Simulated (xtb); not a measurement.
# Energy and gradient calculation, with input and output: C₂H₅FOSi

C₂H₅FOSi, computed with GFN0-xTB (xtb 6.7.1).

The geometry was optimised with GFN2-xTB.

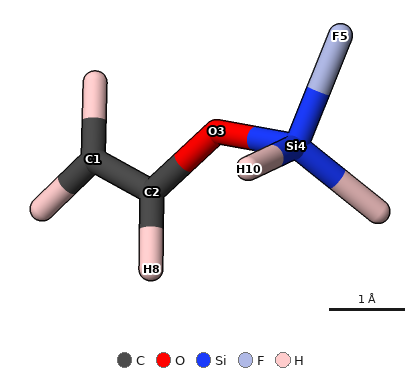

The input geometry (stick view, seen at a tilt; atoms are numbered from 1 in the order of the input).

Key numbers

```csv
quantity,value
outcome,converged
electrons treated,30
total energy,−15.982154 hartree
dispersion energy,−0.002268 hartree
basis functions,36
largest force,1.300 eV/Å
HOMO,−11.09 eV
LUMO,−6.49 eV
dipole moment,2.43 D
hardware,"1 thread of Intel Xeon (Sapphire Rapids), 192 GiB of memory available, shared host"
peak memory,0.072 GiB
```

Input file (struc.tmol)
```
$coord
     -3.415094155162      1.038782450707      1.719102752833  c
     -1.775964611923     -0.170037556694      0.275711041583  c
      0.694720015196      0.442498269342      0.220871189446  o
      3.137814640896     -0.619187661995     -1.259426873018  si
      5.278005066080      1.219874905230     -0.194830763449  f
     -2.828768830475      2.573051091290      2.915790718514  h
     -5.374702351877      0.517350321139      1.730989130157  h
     -2.332318880274     -1.720822403607     -0.942444212873  h
      2.979436694391     -0.205828969494     -3.969331930254  h
      3.793908654105     -3.172623396112     -0.490761874565  h
$end
```

Command:
```bash
xtb --grad --gfn0 --parallel 1 -- struc.tmol > struc.out
```

What the program printed
```
* xtb version 6.7.1
   ID    Z sym.   atoms
    1    6 c      1, 2
    2    8 o      3
    3   14 si     4
    4    9 f      5
    5    1 h      6-10

           -------------------------------------------------
          |                Calculation Setup                |
           -------------------------------------------------

          program call               : xtb --grad --gfn0 --parallel 1 -- struc.tmol
          coordinate file            : struc.tmol
          omp threads                :                     1

########################################################################
[WARNING] Please study the warnings concerning your input carefully
-1- prog_main_parseArguments: The use of '--gfn0' is discouraged, please use '--gfn 0' next time
########################################################################

           -------------------------------------------------
          |                 G F N 0 - x T B                 |
           -------------------------------------------------

      * Hamiltonian:
        H0-scaling (s, p, d)           2.000000    2.486800    2.270000
        zeta-weighting                 1.000000
      * Dispersion:
        s8                             2.850000
        a1                             0.800000
        a2                             4.600000
        s9                             0.000000
      * Repulsion:
        kExp                           1.500000
        rExp                           1.000000
      * Coulomb:
        alpha                          0.000000
        third order                    atomic
        anisotropic                    false
      * Polar bond correction:
        rad-shift                      0.053700
        strength                      -0.012900
        en-exp                         3.484700
        en-scale                       0.509700

          ...................................................
          :                      SETUP                      :
          :.................................................:
          :  # basis functions                  36          :
          :  # atomic orbitals                  35          :
          :  # shells                           21          :
          :  # electrons                        30          :
          :  electronic temp.          300.0000000     K    :
          :  accuracy                    1.0000000          :
          :  -> integral cutoff          0.2500000E+02      :
          :  -> integral neglect         0.1000000E-07      :
          ...................................................
  Checking positiv definite overlap ...  done.

         #    Occupation            Energy/Eh            Energy/eV
      -------------------------------------------------------------
         1        2.0000           -0.8226447             -22.3853
       ...           ...                  ...                  ...
         9        2.0000           -0.4922269             -13.3942
        10        2.0000           -0.4758853             -12.9495
        11        2.0000           -0.4524965             -12.3131
        12        2.0000           -0.4436833             -12.0732
        13        2.0000           -0.4429311             -12.0528
        14        2.0000           -0.4308915             -11.7252
        15        2.0000           -0.4073720             -11.0852 (HOMO)
        16                         -0.2384611              -6.4889 (LUMO)
        17                         -0.2149122              -5.8481
        18                         -0.1992631              -5.4222
        19                         -0.1767921              -4.8108
        20                         -0.1377094              -3.7473
       ...                                ...                  ...
        35                          0.8117379              22.0885
      -------------------------------------------------------------
                  HL-Gap            0.1689109 Eh            4.5963 eV
             Fermi-level            0.0000000 Eh            0.0000 eV

 EHT (total)                   0 d,  0 h,  0 min,  0.002 sec
 EHT setup                      ...        0 min,  0.000 sec (  2.557%)
 Coordination number            ...        0 min,  0.000 sec (  1.407%)
 EEQ model density              ...        0 min,  0.000 sec (  1.250%)
 D4 Dispersion                  ...        0 min,  0.000 sec (  4.554%)
 Integral evaluation            ...        0 min,  0.001 sec ( 29.476%)
 Cholesky factorization         ...        0 min,  0.000 sec (  1.517%)
 Zeroth order Hamiltonian       ...        0 min,  0.000 sec ( 11.618%)
 Gradient calculation           ...        0 min,  0.001 sec ( 43.268%)

         :::::::::::::::::::::::::::::::::::::::::::::::::::::
         ::                     SUMMARY                     ::
         :::::::::::::::::::::::::::::::::::::::::::::::::::::
         :: total energy             -15.982153504383 Eh    ::
         :: gradient norm              0.039297258197 Eh/a0 ::
         :: HOMO-LUMO gap              4.596298650781 eV    ::
         ::.................................................::
         :: H0 energy                -16.044100790636 Eh    ::
         :: repulsion energy           0.185911747108 Eh    ::
         :: electrostat energy        -0.109381329069 Eh    ::
         :: -> Gsolv                   0.000000000000 Eh    ::
         ::    -> Gsasa                0.000000000000 Eh    ::
         ::    -> Gshift               0.000000000000 Eh    ::
         :: dispersion energy         -0.002268104923 Eh    ::
         :: short-range corr.         -0.012315026863 Eh    ::
         :: add. restraining           0.000000000000 Eh    ::
         :: total charge               0.000000000000 e     ::
         :::::::::::::::::::::::::::::::::::::::::::::::::::::

           -------------------------------------------------
          |                Property Printout                |
           -------------------------------------------------

    * Orbital Energies and Occupations

         #    Occupation            Energy/Eh            Energy/eV
      -------------------------------------------------------------
         1        2.0000           -0.8226447             -22.3853
       ...           ...                  ...                  ...
         3        2.0000           -0.6369301             -17.3317
         4        2.0000           -0.5983706             -16.2825
         5        2.0000           -0.5754894             -15.6599
         6        2.0000           -0.5430194             -14.7763
         7        2.0000           -0.5232711             -14.2389
         8        2.0000           -0.4975217             -13.5383
         9        2.0000           -0.4922269             -13.3942
        10        2.0000           -0.4758853             -12.9495
        11        2.0000           -0.4524965             -12.3131
        12        2.0000           -0.4436833             -12.0732
        13        2.0000           -0.4429311             -12.0528
        14        2.0000           -0.4308915             -11.7252
        15        2.0000           -0.4073720             -11.0852 (HOMO)
        16                         -0.2384611              -6.4889 (LUMO)
        17                         -0.2149122              -5.8481
        18                         -0.1992631              -5.4222
        19                         -0.1767921              -4.8108
        20                         -0.1377094              -3.7473
        21                         -0.1135802              -3.0907
        22                         -0.0922354              -2.5099
        23                         -0.0866308              -2.3573
        24                         -0.0803071              -2.1853
        25                         -0.0285703              -0.7774
        26                         -0.0239107              -0.6506
       ...                                ...                  ...
        35                          0.8117379              22.0885
      -------------------------------------------------------------
                  HL-Gap            0.1689109 Eh            4.5963 eV
             Fermi-level            0.0000000 Eh            0.0000 eV

     #   Z          covCN         q      C6AA      α(0)
     1   6 c        2.835    -0.393    41.682    10.546
     2   6 c        2.814     0.230    24.476     8.080
     3   8 o        1.626    -0.498    22.700     6.444
     4  14 si       3.371     0.679   141.362    22.766
     5   9 f        0.705    -0.274    12.086     4.006
     6   1 h        0.926     0.204     1.080     1.625
     7   1 h        0.926     0.162     1.313     1.792
     8   1 h        0.925     0.046     2.374     2.409
     9   1 h        0.921    -0.078     4.837     3.440
    10   1 h        0.921    -0.077     4.834     3.439

 Mol. C6AA /au·bohr⁶  :       1539.534614
 Mol. C8AA /au·bohr⁸  :      49976.651192
 Mol. α(0) /au        :         64.546137

Wiberg/Mayer (AO) data.
largest (>0.10) Wiberg bond orders for each atom

 ---------------------------------------------------------------------------
     #   Z sym  total        # sym  WBO       # sym  WBO       # sym  WBO
 ---------------------------------------------------------------------------
     1   6 c    3.951 --     2 c    1.847     7 h    0.977     6 h    0.974
                             3 o    0.119
     2   6 c    3.949 --     1 c    1.847     3 o    1.118     8 h    0.964
     3   8 o    2.455 --     4 si   1.146     2 c    1.118     1 c    0.119
     4  14 si   4.064 --     3 o    1.146     5 f    1.061     9 h    0.898
                            10 h    0.898
     5   9 f    1.094 --     4 si   1.061
     6   1 h    0.991 --     1 c    0.974
     7   1 h    0.987 --     1 c    0.977
     8   1 h    0.989 --     2 c    0.964
     9   1 h    0.922 --     4 si   0.898
    10   1 h    0.922 --     4 si   0.898
 ---------------------------------------------------------------------------

Topologies differ in total number of bonds
Writing topology from bond orders to xtbtopo.mol

 dipole moment from electron density (au)
     X       Y       Z
  -0.2469  -0.7287  -0.5688  total (Debye):    2.432

           -------------------------------------------------
          | TOTAL ENERGY              -15.982153504383 Eh   |
          | GRADIENT NORM               0.039297258197 Eh/α |
          | HOMO-LUMO GAP               4.596298650781 eV   |
           -------------------------------------------------

------------------------------------------------------------------------
------------------------------------------------------------------------
 total:
 *  cpu-time:     0 d,  0 h,  0 min,  0.012 sec
 * ratio c/w:     1.000 speedup
 SCF:
 *  cpu-time:     0 d,  0 h,  0 min,  0.003 sec
 * ratio c/w:     1.000 speedup
```

Standard error
```
normal termination of xtb
```
